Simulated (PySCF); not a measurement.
Consider CH₈Ge₂NP.

Input file:

```
{"job": {"kind": "uv", "xc": "wB97X-D", "basis": "def2-SVPD", "nstates": 8, "ntriplets": 3}, "charge": 0, "multiplicity": 1}
C      0.734941    -1.132143    -0.262963
N     -0.707282    -1.084036    -0.192781
Ge    -1.604917     0.277166     0.620255
P     -0.292514     2.147794     0.271352
Ge     1.481136     0.729219    -0.159480
H      1.179572    -1.725626     0.548652
H      1.046570    -1.594737    -1.207363
H     -1.123158    -2.003525    -0.146685
H     -2.968903     0.252897    -0.036930
H     -1.865577     0.036176     2.107774
H     -0.646571     2.203491    -1.071030
H      2.526107     0.801827     0.933087
H      2.236208     1.091982    -1.421615
```

Launched as:

```sh
OMP_NUM_THREADS=1 python probes_run.py task.json out
```

Geometry: GFN2-xTB.

These are results of wB97X-D/def2-SVPD, SCF density, gas phase in PySCF 2.14.0, not measurements.

### What will maps of the electron density and electron localisation function show?

C–N (1.44 Å): ρ is about 1.9 e/Å³ halfway; the ELF peaks at about 0.95 between the atoms: a covalent bond.
C–Ge (2.01 Å): the density is about 0.83 e/Å³ at the midpoint; the ELF peaks at about 0.95 in the valence shell of C, 0.8 Å from its nucleus, and is about 0.75 at the midpoint.
Ge–P (2.31 Å): the density is about 0.66 e/Å³ at the midpoint; the ELF peaks at about 0.90 in the valence shell of P, 1.0 Å from its nucleus, and is about 0.85 at the midpoint.
N–H (1.01 Å): the density is about 2.8 e/Å³ at the midpoint; the ELF climbs to about 1 towards the hydrogen, as it does in any bond to H: an ordinary covalent bond to hydrogen.

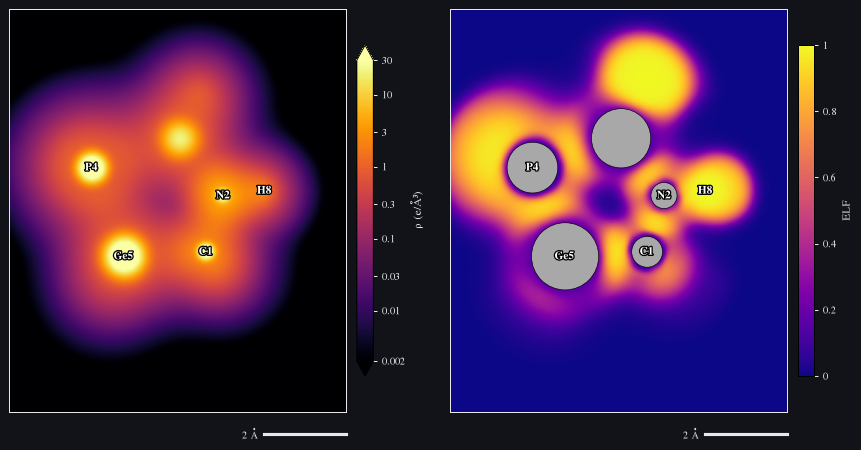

Computed electron density and electron localisation function on the plane of atoms C1, Ge5 and P4, in this order. Grey discs cover the atomic cores in the ELF map. 

Run time: the TDDFT wB97X-D/def2-SVPD run behind this (13 atoms in its input) took 1.7 min of wall time on one thread of Arm Neoverse V1, with a peak memory of 0.91 GiB. The host was shared, so the time is rough.
